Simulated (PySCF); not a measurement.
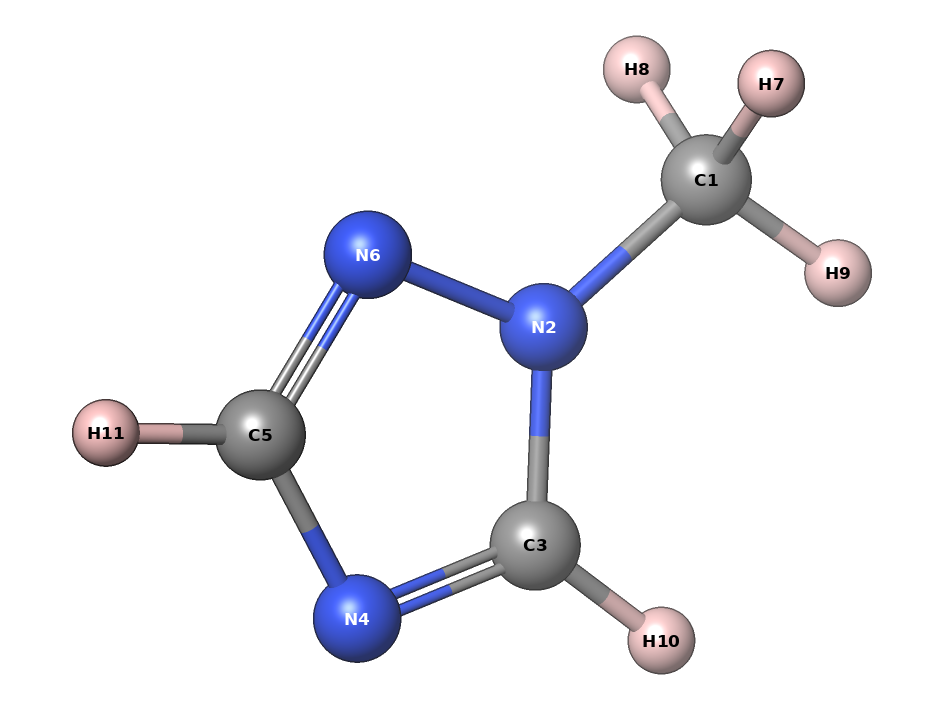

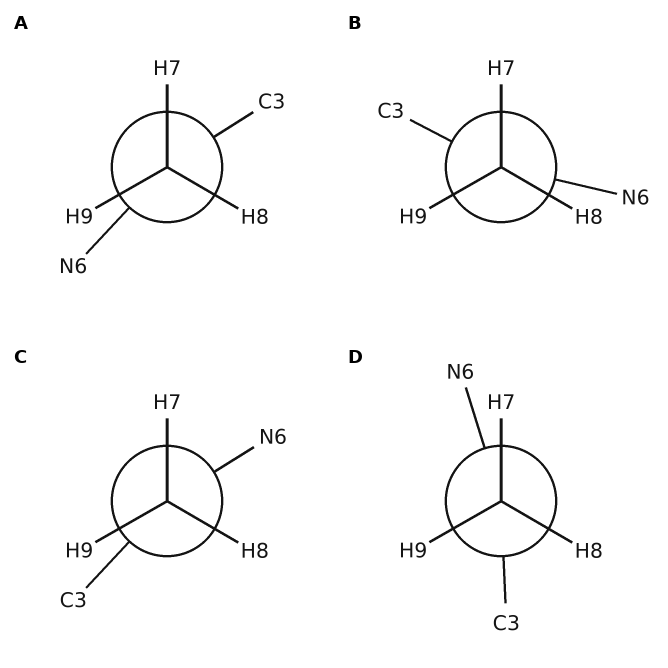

Distant atoms are faded towards the background colour. Bonds that would overlap in a projection are set slightly apart. The computed structure is the end point of a PBE0-D3(BJ)/def2-SVP optimisation. No frequency run is at hand to confirm it as a minimum.

Which Newman projection shows the view along C1–N2, with C1 in front?

Answer. C. The torsion angle H7–C1–N2–N6 is 58°, synclinal (gauche).

The PBE0-D3(BJ)/def2-SVP geometry optimisation behind this (11 atoms in its input) took 37 s of wall time on one thread of Arm Neoverse V1, with a peak memory of 0.44 GiB. The host was shared, so the time is rough.
